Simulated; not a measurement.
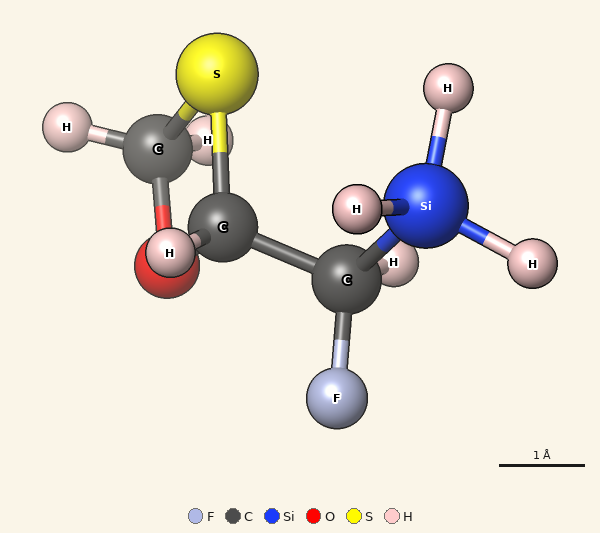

Fig. 1: The input geometry (ball-and-stick view, seen at a tilt). Bond lengths as drawn: C–C 1.60 Å, C–F 1.42 Å, C–H 1.12 to 1.13 Å, C–O 1.50 to 1.51 Å, C–S 1.84 to 1.85 Å, C–Si 1.93 Å and H–Si 1.45 to 1.46 Å.

Run report: C$_{3}$H$_{7}$FOSSi, molecular dynamics (part 1 of 5)

C$_{3}$H$_{7}$FOSSi, SMILES FC([SiH3])C1OCS1, computed with RKS PBE-D4/STO-3G.

It belongs to a series of runs on one base structure; here: dynamics from the start.

## Input file
```yaml
crystal:
  periodic: [false, false, false]
  atoms:
    - { symbol: F, position_ang: [-0.817926, -1.61645, 1.457481] }
    - { symbol: C, position_ang: [-0.087329, -0.997108, 0.410007] }
    - { symbol: Si, position_ang: [1.815736, -1.312948, 0.533984] }
    - { symbol: C, position_ang: [-0.400174, 0.569122, 0.417533] }
    - { symbol: O, position_ang: [-1.833798, 0.86675, 0.053035] }
    - { symbol: C, position_ang: [-1.495814, 1.655698, -1.17923] }
    - { symbol: S, position_ang: [0.333671, 1.546893, -0.976617] }
    - { symbol: H, position_ang: [-0.448107, -1.392616, -0.582195] }
    - { symbol: H, position_ang: [2.360423, -0.607858, 1.683966] }
    - { symbol: H, position_ang: [2.47047, -0.837735, -0.675633] }
    - { symbol: H, position_ang: [2.061521, -2.738859, 0.68338] }
    - { symbol: H, position_ang: [-0.165905, 0.968534, 1.443003] }
    - { symbol: H, position_ang: [-1.912558, 2.696159, -1.128461] }
    - { symbol: H, position_ang: [-1.892912, 1.171416, -2.111352] }
basis:
  gaussian: { orbitals: STO-3G }
hamiltonian:
  xc: pbe
  dispersion: d4
md:
  timestep: 0.5
  n_steps: 100
  ensemble: nvt_nose_hoover
  temperature: 700.0
  initial_velocities: maxwell_boltzmann
  seed: 377945
scf:
  lower_state_search: "off"
```

Hardware: 1 thread of Arm Neoverse V1, 24 GiB of memory available, shared host.

Launch command:
```bash
dft run input.yaml --threads 1 --pin off --max-ram 2048MiB --backend cpu --events-out ev --progress --plain --runs-dir out
```

## Log
```
Engine: dft, aarch64-unknown-linux-gnu
Functional definition: PBE
  parameter kappa = 0.804
  parameter beta = 0.06672455060314922
  exchange = pbe_x(kappa = kappa, mu = beta*pi^2/3)
  correlation = pbe_c(beta = beta)
these checks for a lower state are left out or cut short: stability, starts, cluster_reference, orbital_swaps, neighbouring_geometries, increment
729 factors; integrals over basis functions are off by at most 1.5e-5 eV
mean field evaluation 1: about -26363.6758 eV, gradient 2.3e1 eV
mean field evaluation 2: about -26361.1282 eV, gradient 3.9e1 eV
mean field evaluation 4: about -26365.4044 eV, gradient 1.1e0 eV
mean field evaluation 8: about -26365.2557 eV, gradient 6.3e-2 eV
mean field evaluation 16: about -26365.2557 eV, gradient 1.2e-5 eV
mean field -26365.25567111 eV, -968.9052749011 hartree, gradient 1.3e-6 eV, S^2 0.000000; 0 other end points of the search recorded, 0 dependent functions left out
the calculation of the forces begins
reference -26365.25569557 eV, -968.9052757999 hartree; 36, 36 occupied and 14, 14 virtual orbitals, 729 factors
md step     0: t =     0.00 fs  T =   700.0 K  F+E_penalty+E_count = -26365.62618107 eV  E_kin = 1.085784 eV  conserved = -26364.54039708 eV  (15 SCF iters)
these checks for a lower state are left out or cut short: stability, starts, cluster_reference, orbital_swaps, neighbouring_geometries, increment
729 factors; integrals over basis functions are off by at most 1.4e-5 eV
mean field -26365.23625579 eV, -968.9045614014 hartree, gradient 3.8e-6 eV, S^2 0.000000; 0 other end points of the search recorded, 0 dependent functions left out
the calculation of the forces begins
reference -26365.23628026 eV, -968.9045623004 hartree; 36, 36 occupied and 14, 14 virtual orbitals, 729 factors
md step     1: t =     0.50 fs  T =   687.6 K  F+E_penalty+E_count = -26365.60675522 eV  E_kin = 1.066569 eV  conserved = -26364.54018622 eV  (20 SCF iters, 3 dispersion substeps)
[... from here on the SCF iterations and repeated set-up lines of each step are left out, up to the last step ...]
md step     2: t =     1.00 fs  T =   652.9 K  F+E_penalty+E_count = -26365.55225781 eV  E_kin = 1.012798 eV  conserved = -26364.53946145 eV  (20 SCF iters, 3 dispersion substeps)
md step     3: t =     1.50 fs  T =   603.3 K  F+E_penalty+E_count = -26365.47421642 eV  E_kin = 0.935798 eV  conserved = -26364.53842412 eV  (20 SCF iters, 3 dispersion substeps)
md step     4: t =     2.00 fs  T =   548.9 K  F+E_penalty+E_count = -26365.38887225 eV  E_kin = 0.851460 eV  conserved = -26364.53742808 eV  (20 SCF iters, 3 dispersion substeps)
md step     5: t =     2.50 fs  T =   499.6 K  F+E_penalty+E_count = -26365.31174280 eV  E_kin = 0.774953 eV  conserved = -26364.53682378 eV  (20 SCF iters, 3 dispersion substeps)
md step     6: t =     3.00 fs  T =   461.3 K  F+E_penalty+E_count = -26365.25228511 eV  E_kin = 0.715567 eV  conserved = -26364.53677987 eV  (20 SCF iters, 3 dispersion substeps)
md step     7: t =     3.50 fs  T =   434.7 K  F+E_penalty+E_count = -26365.21133185 eV  E_kin = 0.674232 eV  conserved = -26364.53719885 eV  (20 SCF iters, 3 dispersion substeps)
md step     8: t =     4.00 fs  T =   415.7 K  F+E_penalty+E_count = -26365.18249715 eV  E_kin = 0.644842 eV  conserved = -26364.53780137 eV  (20 SCF iters, 3 dispersion substeps)
md step     9: t =     4.50 fs  T =   398.6 K  F+E_penalty+E_count = -26365.15636997 eV  E_kin = 0.618281 eV  conserved = -26364.53829417 eV  (20 SCF iters, 3 dispersion substeps)
md step    10: t =     5.00 fs  T =   378.3 K  F+E_penalty+E_count = -26365.12502591 eV  E_kin = 0.586799 eV  conserved = -26364.53850032 eV  (20 SCF iters, 3 dispersion substeps)
md step    11: t =     5.50 fs  T =   352.5 K  F+E_penalty+E_count = -26365.08487556 eV  E_kin = 0.546837 eV  conserved = -26364.53839003 eV  (20 SCF iters, 3 dispersion substeps)
md step    12: t =     6.00 fs  T =   322.1 K  F+E_penalty+E_count = -26365.03728201 eV  E_kin = 0.499679 eV  conserved = -26364.53803876 eV  (20 SCF iters, 3 dispersion substeps)
md step    13: t =     6.50 fs  T =   290.4 K  F+E_penalty+E_count = -26364.98749220 eV  E_kin = 0.450450 eV  conserved = -26364.53756840 eV  (20 SCF iters, 3 dispersion substeps)
md step    14: t =     7.00 fs  T =   261.9 K  F+E_penalty+E_count = -26364.94276719 eV  E_kin = 0.406285 eV  conserved = -26364.53710174 eV  (20 SCF iters, 3 dispersion substeps)
md step    15: t =     7.50 fs  T =   241.4 K  F+E_penalty+E_count = -26364.91042049 eV  E_kin = 0.374397 eV  conserved = -26364.53674068 eV  (14 SCF iters, 3 dispersion substeps)
md step    16: t =     8.00 fs  T =   232.4 K  F+E_penalty+E_count = -26364.89615087 eV  E_kin = 0.360413 eV  conserved = -26364.53655829 eV  (13 SCF iters, 3 dispersion substeps)
md step    17: t =     8.50 fs  T =   236.7 K  F+E_penalty+E_count = -26364.90283870 eV  E_kin = 0.367179 eV  conserved = -26364.53659556 eV  (13 SCF iters, 3 dispersion substeps)
md step    18: t =     9.00 fs  T =   254.1 K  F+E_penalty+E_count = -26364.92989234 eV  E_kin = 0.394108 eV  conserved = -26364.53685300 eV  (13 SCF iters, 3 dispersion substeps)
md step    19: t =     9.50 fs  T =   281.9 K  F+E_penalty+E_count = -26364.97325707 eV  E_kin = 0.437202 eV  conserved = -26364.53728244 eV  (20 SCF iters, 3 dispersion substeps)
md step    20: t =    10.00 fs  T =   315.8 K  F+E_penalty+E_count = -26365.02620586 eV  E_kin = 0.489838 eV  conserved = -26364.53778575 eV  (20 SCF iters, 3 dispersion substeps)
md step    21: t =    10.50 fs  T =   350.9 K  F+E_penalty+E_count = -26365.08091379 eV  E_kin = 0.544330 eV  conserved = -26364.53822880 eV  (20 SCF iters, 3 dispersion substeps)
md step    22: t =    11.00 fs  T =   382.9 K  F+E_penalty+E_count = -26365.13052709 eV  E_kin = 0.593945 eV  conserved = -26364.53849184 eV  (20 SCF iters, 3 dispersion substeps)
md step    23: t =    11.50 fs  T =   409.2 K  F+E_penalty+E_count = -26365.17099258 eV  E_kin = 0.634679 eV  conserved = -26364.53852173 eV  (20 SCF iters, 3 dispersion substeps)
md step    24: t =    12.00 fs  T =   429.3 K  F+E_penalty+E_count = -26365.20178005 eV  E_kin = 0.665940 eV  conserved = -26364.53837876 eV  (20 SCF iters, 3 dispersion substeps)
md step    25: t =    12.50 fs  T =   444.6 K  F+E_penalty+E_count = -26365.22495994 eV  E_kin = 0.689656 eV  conserved = -26364.53820054 eV  (20 SCF iters, 3 dispersion substeps)
md step    26: t =    13.00 fs  T =   456.6 K  F+E_penalty+E_count = -26365.24313148 eV  E_kin = 0.708295 eV  conserved = -26364.53811478 eV  (20 SCF iters, 3 dispersion substeps)
md step    27: t =    13.50 fs  T =   466.2 K  F+E_penalty+E_count = -26365.25752530 eV  E_kin = 0.723057 eV  conserved = -26364.53815049 eV  (20 SCF iters, 3 dispersion substeps)
md step    28: t =    14.00 fs  T =   472.8 K  F+E_penalty+E_count = -26365.26753864 eV  E_kin = 0.733411 eV  conserved = -26364.53823353 eV  (20 SCF iters, 3 dispersion substeps)
md step    29: t =    14.50 fs  T =   475.8 K  F+E_penalty+E_count = -26365.27179976 eV  E_kin = 0.738086 eV  conserved = -26364.53825949 eV  (20 SCF iters, 3 dispersion substeps)
md step    30: t =    15.00 fs  T =   474.8 K  F+E_penalty+E_count = -26365.26970833 eV  E_kin = 0.736526 eV  conserved = -26364.53818124 eV  (20 SCF iters, 3 dispersion substeps)
md step    31: t =    15.50 fs  T =   470.4 K  F+E_penalty+E_count = -26365.26222753 eV  E_kin = 0.729664 eV  conserved = -26364.53802492 eV  (20 SCF iters, 3 dispersion substeps)
md step    32: t =    16.00 fs  T =   464.0 K  F+E_penalty+E_count = -26365.25157598 eV  E_kin = 0.719650 eV  conserved = -26364.53785604 eV  (20 SCF iters, 3 dispersion substeps)
md step    33: t =    16.50 fs  T =   457.1 K  F+E_penalty+E_count = -26365.24029817 eV  E_kin = 0.708974 eV  conserved = -26364.53772958 eV  (20 SCF iters, 3 dispersion substeps)
md step    34: t =    17.00 fs  T =   451.0 K  F+E_penalty+E_count = -26365.23041487 eV  E_kin = 0.699630 eV  conserved = -26364.53767140 eV  (20 SCF iters, 3 dispersion substeps)
md step    35: t =    17.50 fs  T =   446.6 K  F+E_penalty+E_count = -26365.22297138 eV  E_kin = 0.692664 eV  conserved = -26364.53768183 eV  (20 SCF iters, 3 dispersion substeps)
md step    36: t =    18.00 fs  T =   443.6 K  F+E_penalty+E_count = -26365.21792558 eV  E_kin = 0.688039 eV  conserved = -26364.53775806 eV  (20 SCF iters, 3 dispersion substeps)
md step    37: t =    18.50 fs  T =   441.4 K  F+E_penalty+E_count = -26365.21416763 eV  E_kin = 0.684655 eV  conserved = -26364.53789188 eV  (20 SCF iters, 3 dispersion substeps)
md step    38: t =    19.00 fs  T =   438.7 K  F+E_penalty+E_count = -26365.20964939 eV  E_kin = 0.680483 eV  conserved = -26364.53806281 eV  (20 SCF iters, 3 dispersion substeps)
md step    39: t =    19.50 fs  T =   433.8 K  F+E_penalty+E_count = -26365.20173042 eV  E_kin = 0.672921 eV  conserved = -26364.53823189 eV  (20 SCF iters, 3 dispersion substeps)
md step    40: t =    20.00 fs  T =   425.2 K  F+E_penalty+E_count = -26365.18785375 eV  E_kin = 0.659472 eV  conserved = -26364.53833539 eV  (20 SCF iters, 3 dispersion substeps)
md step    41: t =    20.50 fs  T =   411.8 K  F+E_penalty+E_count = -26365.16655505 eV  E_kin = 0.638738 eV  conserved = -26364.53830154 eV  (20 SCF iters, 3 dispersion substeps)
md step    42: t =    21.00 fs  T =   394.2 K  F+E_penalty+E_count = -26365.13855857 eV  E_kin = 0.611485 eV  conserved = -26364.53808246 eV  (20 SCF iters, 3 dispersion substeps)
md step    43: t =    21.50 fs  T =   374.8 K  F+E_penalty+E_count = -26365.10748521 eV  E_kin = 0.581322 eV  conserved = -26364.53768588 eV  (20 SCF iters, 3 dispersion substeps)
md step    44: t =    22.00 fs  T =   357.4 K  F+E_penalty+E_count = -26365.07961643 eV  E_kin = 0.554429 eV  conserved = -26364.53721256 eV  (20 SCF iters, 3 dispersion substeps)
md step    45: t =    22.50 fs  T =   346.8 K  F+E_penalty+E_count = -26365.06227732 eV  E_kin = 0.537955 eV  conserved = -26364.53684513 eV  (20 SCF iters, 3 dispersion substeps)
md step    46: t =    23.00 fs  T =   346.4 K  F+E_penalty+E_count = -26365.06103739 eV  E_kin = 0.537288 eV  conserved = -26364.53677625 eV  (20 SCF iters, 3 dispersion substeps)
md step    47: t =    23.50 fs  T =   356.7 K  F+E_penalty+E_count = -26365.07680222 eV  E_kin = 0.553248 eV  conserved = -26364.53710600 eV  (20 SCF iters, 3 dispersion substeps)
md step    48: t =    24.00 fs  T =   374.4 K  F+E_penalty+E_count = -26365.10437189 eV  E_kin = 0.580723 eV  conserved = -26364.53776171 eV  (20 SCF iters, 3 dispersion substeps)
md step    49: t =    24.50 fs  T =   393.1 K  F+E_penalty+E_count = -26365.13358820 eV  E_kin = 0.609788 eV  conserved = -26364.53851625 eV  (20 SCF iters, 3 dispersion substeps)
md step    50: t =    25.00 fs  T =   405.6 K  F+E_penalty+E_count = -26365.15279505 eV  E_kin = 0.629059 eV  conserved = -26364.53909459 eV  (20 SCF iters, 3 dispersion substeps)
md step    51: t =    25.50 fs  T =   406.0 K  F+E_penalty+E_count = -26365.15305927 eV  E_kin = 0.629792 eV  conserved = -26364.53929183 eV  (20 SCF iters, 3 dispersion substeps)
md step    52: t =    26.00 fs  T =   392.6 K  F+E_penalty+E_count = -26365.13135583 eV  E_kin = 0.609008 eV  conserved = -26364.53904208 eV  (20 SCF iters, 3 dispersion substeps)
md step    53: t =    26.50 fs  T =   367.8 K  F+E_penalty+E_count = -26365.09163051 eV  E_kin = 0.570553 eV  conserved = -26364.53842295 eV  (20 SCF iters, 3 dispersion substeps)
md step    54: t =    27.00 fs  T =   337.8 K  F+E_penalty+E_count = -26365.04361149 eV  E_kin = 0.523954 eV  conserved = -26364.53762095 eV  (20 SCF iters, 3 dispersion substeps)
md step    55: t =    27.50 fs  T =   310.5 K  F+E_penalty+E_count = -26364.99990139 eV  E_kin = 0.481572 eV  conserved = -26364.53687379 eV  (20 SCF iters, 3 dispersion substeps)
md step    56: t =    28.00 fs  T =   293.3 K  F+E_penalty+E_count = -26364.97225388 eV  E_kin = 0.454952 eV  conserved = -26364.53640092 eV  (20 SCF iters, 3 dispersion substeps)
md step    57: t =    28.50 fs  T =   291.0 K  F+E_penalty+E_count = -26364.96813148 eV  E_kin = 0.451446 eV  conserved = -26364.53633578 eV  (20 SCF iters, 3 dispersion substeps)
md step    58: t =    29.00 fs  T =   304.4 K  F+E_penalty+E_count = -26364.98860106 eV  E_kin = 0.472142 eV  conserved = -26364.53668578 eV  (20 SCF iters, 3 dispersion substeps)
md step    59: t =    29.50 fs  T =   329.9 K  F+E_penalty+E_count = -26365.02819746 eV  E_kin = 0.511716 eV  conserved = -26364.53733630 eV  (20 SCF iters, 3 dispersion substeps)
md step    60: t =    30.00 fs  T =   361.1 K  F+E_penalty+E_count = -26365.07668557 eV  E_kin = 0.560142 eV  conserved = -26364.53809672 eV  (20 SCF iters, 3 dispersion substeps)
md step    61: t =    30.50 fs  T =   390.4 K  F+E_penalty+E_count = -26365.12203182 eV  E_kin = 0.605599 eV  conserved = -26364.53876187 eV  (20 SCF iters, 3 dispersion substeps)
md step    62: t =    31.00 fs  T =   411.1 K  F+E_penalty+E_count = -26365.15366552 eV  E_kin = 0.637679 eV  conserved = -26364.53915763 eV  (20 SCF iters, 3 dispersion substeps)
md step    63: t =    31.50 fs  T =   419.1 K  F+E_penalty+E_count = -26365.16525174 eV  E_kin = 0.650131 eV  conserved = -26364.53917843 eV  (20 SCF iters, 3 dispersion substeps)
md step    64: t =    32.00 fs  T =   414.2 K  F+E_penalty+E_count = -26365.15635962 eV  E_kin = 0.642502 eV  conserved = -26364.53881896 eV  (20 SCF iters, 3 dispersion substeps)
md step    65: t =    32.50 fs  T =   399.8 K  F+E_penalty+E_count = -26365.13251509 eV  E_kin = 0.620179 eV  conserved = -26364.53819432 eV  (20 SCF iters, 3 dispersion substeps)
md step    66: t =    33.00 fs  T =   382.0 K  F+E_penalty+E_count = -26365.10335734 eV  E_kin = 0.592568 eV  conserved = -26364.53752311 eV  (20 SCF iters, 3 dispersion substeps)
md step    67: t =    33.50 fs  T =   367.3 K  F+E_penalty+E_count = -26365.07924422 eV  E_kin = 0.569784 eV  conserved = -26364.53704777 eV  (20 SCF iters, 3 dispersion substeps)
md step    68: t =    34.00 fs  T =   360.4 K  F+E_penalty+E_count = -26365.06754377 eV  E_kin = 0.559053 eV  conserved = -26364.53692198 eV  (20 SCF iters, 3 dispersion substeps)
md step    69: t =    34.50 fs  T =   362.6 K  F+E_penalty+E_count = -26365.07027327 eV  E_kin = 0.562416 eV  conserved = -26364.53714122 eV  (20 SCF iters, 3 dispersion substeps)
md step    70: t =    35.00 fs  T =   371.8 K  F+E_penalty+E_count = -26365.08410870 eV  E_kin = 0.576705 eV  conserved = -26364.53756848 eV  (20 SCF iters, 3 dispersion substeps)
md step    71: t =    35.50 fs  T =   383.9 K  F+E_penalty+E_count = -26365.10242683 eV  E_kin = 0.595490 eV  conserved = -26364.53802332 eV  (20 SCF iters, 3 dispersion substeps)
md step    72: t =    36.00 fs  T =   394.4 K  F+E_penalty+E_count = -26365.11806024 eV  E_kin = 0.611742 eV  conserved = -26364.53836859 eV  (20 SCF iters, 3 dispersion substeps)
md step    73: t =    36.50 fs  T =   399.7 K  F+E_penalty+E_count = -26365.12546701 eV  E_kin = 0.619972 eV  conserved = -26364.53854374 eV  (20 SCF iters, 3 dispersion substeps)
md step    74: t =    37.00 fs  T =   398.0 K  F+E_penalty+E_count = -26365.12176112 eV  E_kin = 0.617277 eV  conserved = -26364.53855067 eV  (20 SCF iters, 3 dispersion substeps)
md step    75: t =    37.50 fs  T =   389.0 K  F+E_penalty+E_count = -26365.10676141 eV  E_kin = 0.603423 eV  conserved = -26364.53842250 eV  (20 SCF iters, 3 dispersion substeps)
md step    76: t =    38.00 fs  T =   374.2 K  F+E_penalty+E_count = -26365.08251495 eV  E_kin = 0.580404 eV  conserved = -26364.53819772 eV  (20 SCF iters, 3 dispersion substeps)
md step    77: t =    38.50 fs  T =   355.8 K  F+E_penalty+E_count = -26365.05268384 eV  E_kin = 0.551833 eV  conserved = -26364.53791084 eV  (20 SCF iters, 3 dispersion substeps)
md step    78: t =    39.00 fs  T =   336.8 K  F+E_penalty+E_count = -26365.02195121 eV  E_kin = 0.522351 eV  conserved = -26364.53759741 eV  (20 SCF iters, 3 dispersion substeps)
md step    79: t =    39.50 fs  T =   320.4 K  F+E_penalty+E_count = -26364.99538116 eV  E_kin = 0.496973 eV  conserved = -26364.53730965 eV  (20 SCF iters, 3 dispersion substeps)
md step    80: t =    40.00 fs  T =   309.6 K  F+E_penalty+E_count = -26364.97755648 eV  E_kin = 0.480220 eV  conserved = -26364.53711899 eV  (20 SCF iters, 3 dispersion substeps)
md step    81: t =    40.50 fs  T =   306.3 K  F+E_penalty+E_count = -26364.97146976 eV  E_kin = 0.475033 eV  conserved = -26364.53709532 eV  (20 SCF iters, 3 dispersion substeps)
md step    82: t =    41.00 fs  T =   310.6 K  F+E_penalty+E_count = -26364.97749485 eV  E_kin = 0.481781 eV  conserved = -26364.53726477 eV  (20 SCF iters, 3 dispersion substeps)
md step    83: t =    41.50 fs  T =   321.0 K  F+E_penalty+E_count = -26364.99307225 eV  E_kin = 0.497982 eV  conserved = -26364.53756896 eV  (20 SCF iters, 3 dispersion substeps)
md step    84: t =    42.00 fs  T =   334.7 K  F+E_penalty+E_count = -26365.01363647 eV  E_kin = 0.519220 eV  conserved = -26364.53787439 eV  (20 SCF iters, 3 dispersion substeps)
md step    85: t =    42.50 fs  T =   348.8 K  F+E_penalty+E_count = -26365.03461308 eV  E_kin = 0.541064 eV  conserved = -26364.53804256 eV  (20 SCF iters, 3 dispersion substeps)
md step    86: t =    43.00 fs  T =   361.7 K  F+E_penalty+E_count = -26365.05344541 eV  E_kin = 0.561010 eV  conserved = -26364.53802018 eV  (20 SCF iters, 3 dispersion substeps)
md step    87: t =    43.50 fs  T =   373.4 K  F+E_penalty+E_count = -26365.07032172 eV  E_kin = 0.579161 eV  conserved = -26364.53788981 eV  (20 SCF iters, 3 dispersion substeps)
md step    88: t =    44.00 fs  T =   384.9 K  F+E_penalty+E_count = -26365.08696317 eV  E_kin = 0.597079 eV  conserved = -26364.53780948 eV  (20 SCF iters, 3 dispersion substeps)
md step    89: t =    44.50 fs  T =   396.9 K  F+E_penalty+E_count = -26365.10428597 eV  E_kin = 0.615562 eV  conserved = -26364.53789775 eV  (20 SCF iters, 3 dispersion substeps)
md step    90: t =    45.00 fs  T =   408.1 K  F+E_penalty+E_count = -26365.12068074 eV  E_kin = 0.633017 eV  conserved = -26364.53813780 eV  (20 SCF iters, 3 dispersion substeps)
md step    91: t =    45.50 fs  T =   416.3 K  F+E_penalty+E_count = -26365.13229722 eV  E_kin = 0.645734 eV  conserved = -26364.53838492 eV  (20 SCF iters, 3 dispersion substeps)
md step    92: t =    46.00 fs  T =   419.0 K  F+E_penalty+E_count = -26365.13520374 eV  E_kin = 0.649933 eV  conserved = -26364.53847203 eV  (20 SCF iters, 3 dispersion substeps)
md step    93: t =    46.50 fs  T =   415.3 K  F+E_penalty+E_count = -26365.12790945 eV  E_kin = 0.644189 eV  conserved = -26364.53831507 eV  (20 SCF iters, 3 dispersion substeps)
md step    94: t =    47.00 fs  T =   406.6 K  F+E_penalty+E_count = -26365.11263525 eV  E_kin = 0.630656 eV  conserved = -26364.53796038 eV  (20 SCF iters, 3 dispersion substeps)
md step    95: t =    47.50 fs  T =   396.1 K  F+E_penalty+E_count = -26365.09466139 eV  E_kin = 0.614466 eV  conserved = -26364.53754523 eV  (20 SCF iters, 3 dispersion substeps)
md step    96: t =    48.00 fs  T =   387.9 K  F+E_penalty+E_count = -26365.08026805 eV  E_kin = 0.601745 eV  conserved = -26364.53722541 eV  (20 SCF iters, 3 dispersion substeps)
md step    97: t =    48.50 fs  T =   385.1 K  F+E_penalty+E_count = -26365.07435008 eV  E_kin = 0.597291 eV  conserved = -26364.53710992 eV  (20 SCF iters, 3 dispersion substeps)
md step    98: t =    49.00 fs  T =   388.7 K  F+E_penalty+E_count = -26365.07869427 eV  E_kin = 0.602878 eV  conserved = -26364.53723121 eV  (20 SCF iters, 3 dispersion substeps)
```

The PBE-D4/STO-3G dynamics run behind this (14 atoms in its input) took 5 min (wall time) on one thread of Arm Neoverse V1. The machine was shared with other jobs. The program was a development build.
